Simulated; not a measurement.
**C₂H₇BGe (SMILES C[B]1[CH2][GeH2]1): density, localisation and related maps**

| atom | x (Å) | y (Å) | z (Å) |
| --- | --- | --- | --- |
| C | -0.8389 | 1.5536 | -0.2083 |
| B | -0.1522 | 0.2242 | 0.0636 |
| C | 0.3174 | -0.8787 | 1.0313 |
| Ge | 0.9910 | -1.4904 | -0.6100 |
| H | -0.8631 | 1.8030 | -1.3264 |
| H | -0.3732 | 2.4309 | 0.3256 |
| H | -1.9132 | 1.5306 | 0.1265 |
| H | -0.4347 | -1.4529 | 1.4910 |
| H | 1.1731 | -0.5237 | 1.7540 |
| H | 2.2546 | -0.9649 | -1.1596 |
| H | -0.0955 | -2.2886 | -1.4669 |

Level of theory: SCF PBE0, Gaussian basis.

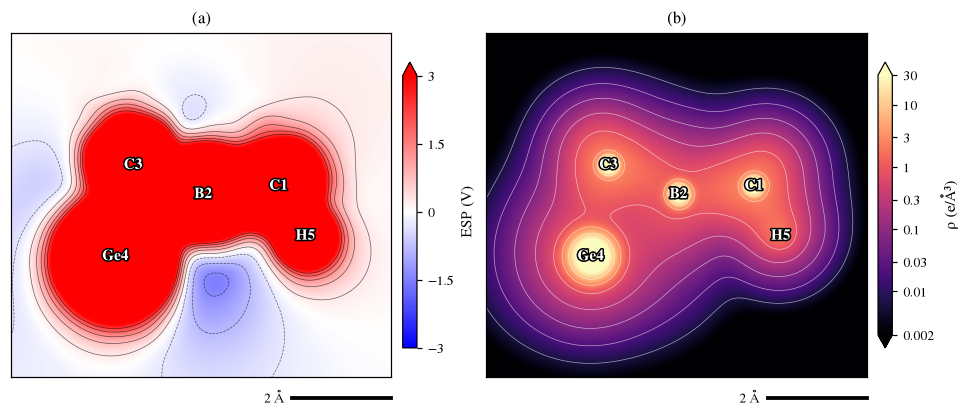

Figure 1. (a) molecular electrostatic potential; (b) total electron density on the plane of atoms C1, B2 and C3.

Question: Read the bonding off the picture.

Answer:
- The section cuts through C, B, Ge and H sites.
- C–B (1.52 Å): ρ at the midpoint is about 1.5 e/Å³.
- C–Ge (1.88 Å): ρ is about 0.92 e/Å³ halfway.
- Ge–B (2.17 Å): ρ is about 0.59 e/Å³ halfway.
- In this plane, outside the dense part of the molecule, the potential is most negative (−1.5 V) near C1.

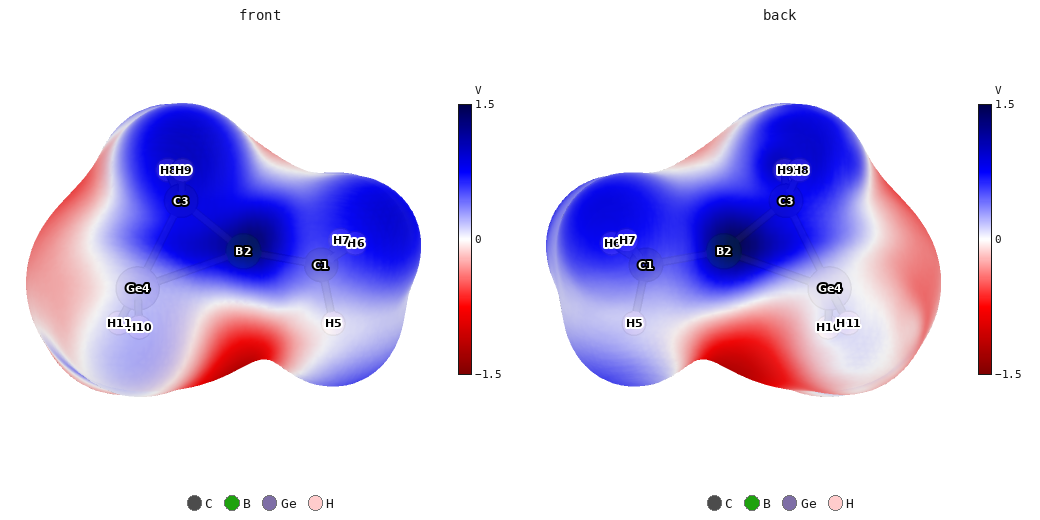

Figure 2. The electrostatic potential painted on the density surface at 0.002 e/bohr³, seen from the front and from behind; the colour scale runs from red (negative) to blue (positive).

Question: Describe the electrostatic potential map.

Answer: The most negative region (about −1.1 V) lies over H10, the most positive (about +1.3 V) over B2.

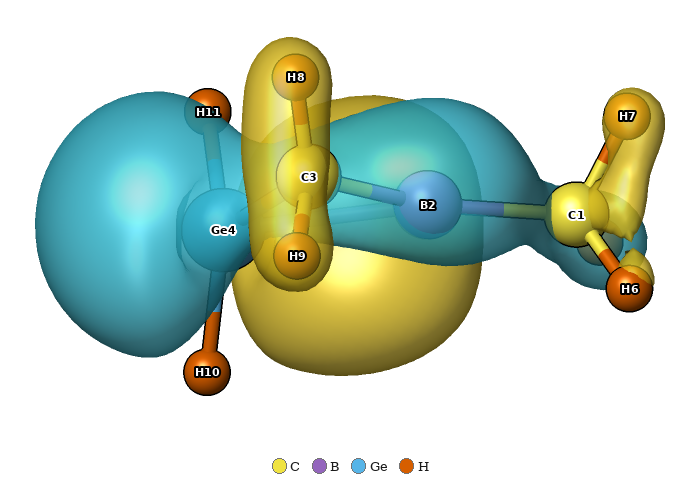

Figure 3. The HOMO at ±0.1 Å⁻³ᐟ² (yellow and cyan are the two phases), seen from one side.

Question: Where does this orbital lie, and at what energy?

Answer: By Hirshfeld shares it lies mainly on Ge4 (about 45 %), B2 (about 30 %) and C3 (about 10 %). Its energy is −4.98 eV.

Timing: the run behind this (11 atoms in its input) took 4.1 s (wall time) on one thread of Arm Neoverse V1. The host was shared with other jobs. The program was a development build.
